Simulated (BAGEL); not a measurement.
# B3LYP/6-31G(d) (density fitting with qzvpp-jkfit, spherical functions) run of GaPH4S (SMILES S[PH][GaH2])

What is the energy change on altering one bond length of GaPH4S at B3LYP/6-31G* (density fitting with qzvpp-jkfit, spherical functions)? 

The results are computed with BAGEL 1.2.2.

24 further runs of the same task are left out: 2 that didn't finish, 22 set aside as unsound or not needed.

### Step 1. The structure to begin with

GaPH4S: 7 atoms, total charge 0, spin state singlet. As SMILES, `S[PH][GaH2]`. Geometry: a GFN2-xTB relaxation, a rough one for these elements and not checked as a minimum. This is one conformer, not always the lowest.

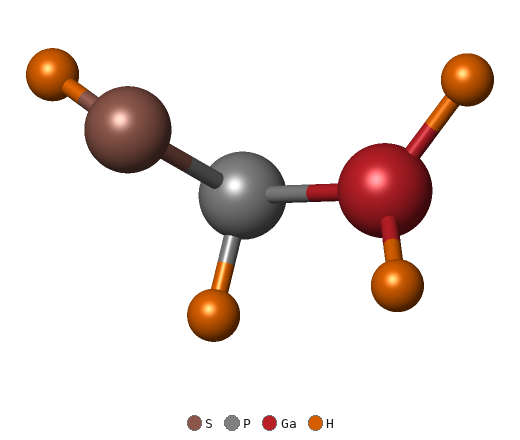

Viewed from a chosen angle; sulfur brown, phosphorus grey, gallium red, hydrogen orange.

### Step 2. A single-point energy at B3LYP/6-31G(d) (density fitting with qzvpp-jkfit, spherical functions)

File input.json:

```json
{ "bagel" : [

{
  "title" : "molecule",
  "basis" : "6-31gs.json",
  "df_basis" : "qzvpp-jkfit",
  "angstrom" : "true",
  "geometry" : [
    { "atom" : "S", "xyz" : [      -1.317890,      -1.108650,      -0.053080 ] },
    { "atom" : "P", "xyz" : [      -0.723770,       0.819160,      -0.756430 ] },
    { "atom" : "Ga", "xyz" : [       1.161970,       0.436840,       0.603440 ] },
    { "atom" : "H", "xyz" : [      -2.630020,      -0.928090,      -0.192580 ] },
    { "atom" : "H", "xyz" : [      -0.113180,       0.350390,      -1.933390 ] },
    { "atom" : "H", "xyz" : [       1.228830,       0.917720,       2.108650 ] },
    { "atom" : "H", "xyz" : [       2.394060,      -0.487380,       0.223390 ] }
  ]
},

{ "title" : "ks", "xc_func" : "b3lyp" },

{ "title" : "print", "file" : "orbitals.molden", "orbitals" : "true" }

]}
```

The basis set 6-31G* is read from a file made from the Basis Set Exchange's data (not shown).

On the command line:

```bash
BAGEL_NUM_THREADS=1 BAGEL input.json > input.out
```

What it wrote:

```text
* using 1 threads per process

  ===============================================================
  ===============================================================

  *** Geometry ***

  { "atom" : "S", "xyz" : [     -2.490451,     -2.095045,     -0.100307 ] },
  { "atom" : "P", "xyz" : [     -1.367727,      1.547988,     -1.429446 ] },
  { "atom" : "Ga", "xyz" : [      2.195805,      0.825508,      1.140336 ] },
  { "atom" : "H", "xyz" : [     -4.970018,     -1.753836,     -0.363923 ] },
  { "atom" : "H", "xyz" : [     -0.213879,      0.662141,     -3.653578 ] },
  { "atom" : "H", "xyz" : [      2.322152,      1.734239,      3.984771 ] },
  { "atom" : "H", "xyz" : [      4.524118,     -0.921015,      0.422146 ] },

  Number of auxiliary basis functions:      594

  Since a DF basis is specified, we compute 2- and 3-index integrals:
    o Being stored without compression. Storage requirement is 0.027 GB

  Number of basis functions:       76
  Number of electrons      :       66

    * METHOD: MOLECULE                             0.41

  *** Kohn-Sham DFT ***

    * Removing 11788 points whose weight is below 1.00e-10
    * Grid points: 92554

  === Nuclear Repulsion ===
   309.9875832626

       - DIIS with orbital gradients will be used.

  === KS iteration (b3lyp / 6-31gs.json) ===
      0      -2597.10783260          0.11531144           0.44
      1      -2368.91243774          0.16962237           0.43
      2      -2389.49563148          0.10733277           0.43
      3      -2545.51789005          0.13338439           0.43
      4      -2654.40380253          0.09915030           0.43
      5      -2607.63479911          0.33265476           0.43
      6      -2620.14169821          0.27961962           0.43
      7      -2560.45546857          0.17311335           0.43
      8      -2625.29916509          0.12750261           0.43
      9      -2655.25403782          0.09110286           0.43
     10      -2658.98400292          0.07954923           0.43
     11      -2666.39085374          0.01471229           0.42
     12      -2666.25116396          0.01869809           0.43
     13      -2666.54702897          0.00489180           0.44
     14      -2666.55257991          0.00234695           0.42
     15      -2666.55622229          0.00021806           0.41
     16      -2666.55624859          0.00010903           0.41
     17      -2666.55625532          0.00002553           0.41
     18      -2666.55625572          0.00000415           0.41
     19      -2666.55625573          0.00000126           0.41
     20      -2666.55625573          0.00000040           0.41
     21      -2666.55625573          0.00000016           0.41
     22      -2666.55625573          0.00000004           0.41
     23      -2666.55625573          0.00000002           0.42
     24      -2666.55625573          0.00000001           0.43
    * SCF iteration converged.

    * Permanent dipole moment:
           (    0.107302,    -0.294564,     0.331888) a.u.

    * METHOD: KS                                  10.92

    * METHOD: PRINT                                0.01

  ===============================================================
```

Wall time 12 s (1 thread of Arm Neoverse V2, shared host); peak memory 0.4 GiB.

### Step 3. The distorted shape at the same level

File dft.json:

```json
{ "bagel" : [

{
  "title" : "molecule",
  "basis" : "6-31gs.json",
  "df_basis" : "qzvpp-jkfit",
  "angstrom" : true,
  "geometry" : [
    { "atom" : "S", "xyz" : [      -2.303546,      -0.369286,       0.250955 ] },
    { "atom" : "P", "xyz" : [      -1.709426,       1.558524,      -0.452395 ] },
    { "atom" : "Ga", "xyz" : [       0.176314,       1.176204,       0.907475 ] },
    { "atom" : "H", "xyz" : [      -3.615676,      -0.188726,       0.111455 ] },
    { "atom" : "H", "xyz" : [      -1.098836,       1.089754,      -1.629355 ] },
    { "atom" : "H", "xyz" : [       0.243174,       1.657084,       2.412685 ] },
    { "atom" : "H", "xyz" : [       2.394060,      -0.487380,       0.223390 ] }
  ]
},

{ "title" : "ks", "xc_func" : "b3lyp" },

{ "title" : "print", "file" : "orbitals.molden", "orbitals" : true }

]}
```

The basis set 6-31G* is read from a file made from the Basis Set Exchange's data (not shown).

On the command line:

```bash
BAGEL_NUM_THREADS=1 BAGEL dft.json > dft.out
```

What it wrote:

```text
* using 1 threads per process

  ===============================================================
  ===============================================================

  *** Geometry ***

  { "atom" : "S", "xyz" : [     -4.353071,     -0.697849,      0.474236 ] },
  { "atom" : "P", "xyz" : [     -3.230347,      2.945184,     -0.854903 ] },
  { "atom" : "Ga", "xyz" : [      0.333185,      2.222703,      1.714879 ] },
  { "atom" : "H", "xyz" : [     -6.832637,     -0.356640,      0.210619 ] },
  { "atom" : "H", "xyz" : [     -2.076499,      2.059337,     -3.079035 ] },
  { "atom" : "H", "xyz" : [      0.459532,      3.131435,      4.559314 ] },
  { "atom" : "H", "xyz" : [      4.524118,     -0.921015,      0.422146 ] },

  Number of auxiliary basis functions:      594

  Since a DF basis is specified, we compute 2- and 3-index integrals:
    o Being stored without compression. Storage requirement is 0.027 GB

  Number of basis functions:       76
  Number of electrons      :       66

    * METHOD: MOLECULE                             0.41

  *** Kohn-Sham DFT ***

    * Removing 11154 points whose weight is below 1.00e-10
    * Grid points: 93188

  === Nuclear Repulsion ===
   304.2995469184

       - DIIS with orbital gradients will be used.

  === KS iteration (b3lyp / 6-31gs.json) ===
      0      -2596.36149925          0.11416472           0.43
      1      -2371.57570683          0.16884459           0.42
      2      -2387.84970305          0.10405246           0.42
      3      -2546.49547521          0.13332470           0.42
      4      -2654.43098004          0.09826022           0.42
      5      -2579.56439238          0.13549143           0.42
      6      -2568.35645319          0.14738676           0.42
      7      -2555.93639684          0.16377456           0.41
      8      -2618.09325951          0.15301497           0.41
      9      -2643.33827427          0.11194813           0.41
     10      -2661.88888187          0.09878165           0.41
     11      -2660.35007887          0.07914759           0.41
     12      -2665.49239269          0.03913128           0.41
     13      -2665.95056881          0.02130143           0.41
     14      -2666.32092083          0.01132802           0.41
     15      -2666.42496663          0.00551364           0.43
     16      -2666.45198936          0.00238121           0.41
     17      -2666.45553689          0.00120510           0.42
     18      -2666.45708183          0.00026624           0.42
     19      -2666.45714506          0.00010020           0.42
     20      -2666.45714941          0.00002070           0.41
     21      -2666.45714951          0.00001217           0.42
     22      -2666.45714956          0.00000555           0.41
     23      -2666.45714958          0.00000149           0.42
     24      -2666.45714958          0.00000161           0.42
     25      -2666.45714959          0.00000043           0.42
     26      -2666.45714959          0.00000015           0.42
     27      -2666.45714959          0.00000004           0.42
     28      -2666.45714959          0.00000002           0.42
     29      -2666.45714959          0.00000001           0.42
     30      -2666.45714959          0.00000001           0.42
    * SCF iteration converged.

    * Permanent dipole moment:
           (    1.050703,    -0.802545,     0.151273) a.u.

    * METHOD: KS                                  13.29

    * METHOD: PRINT                                0.01

  ===============================================================
```

Run time: 14 s. Hardware: 1 thread of Arm Neoverse V2, shared host; peak memory 0.4 GiB.

### Step 4. Results

Level: B3LYP/6-31G* (density fitting with qzvpp-jkfit, spherical functions).

```
                                                          quantity           value
                                         first shape: total energy  -2666.55626 Eh
                                        first shape: dipole moment          1.16 D
                                          first shape: HOMO energy        -7.05 eV
                                          first shape: LUMO energy        -2.14 eV
                                        first shape: HOMO–LUMO gap         4.91 eV
                                     distorted shape: total energy  -2666.45715 Eh
                                    distorted shape: dipole moment          3.38 D
                                      distorted shape: HOMO energy        -6.09 eV
                                      distorted shape: LUMO energy        -2.89 eV
                                    distorted shape: HOMO–LUMO gap         3.20 eV
energy change with the Ga3–H7 bond stretched from 1.586 to 2.856 Å        2.697 eV
```

One bond (distorted shape) is far stretched, which a spin-restricted single reference describes badly; a broken-symmetry solution may lie lower. With the Ga3–H7 bond stretched from 1.586 to 2.856 Å the energy rises by 2.70 eV (260 kJ/mol). The first shape isn't relaxed at this level, so the change isn't measured from a minimum. A restricted reference can't describe the breaking bond well at this length.
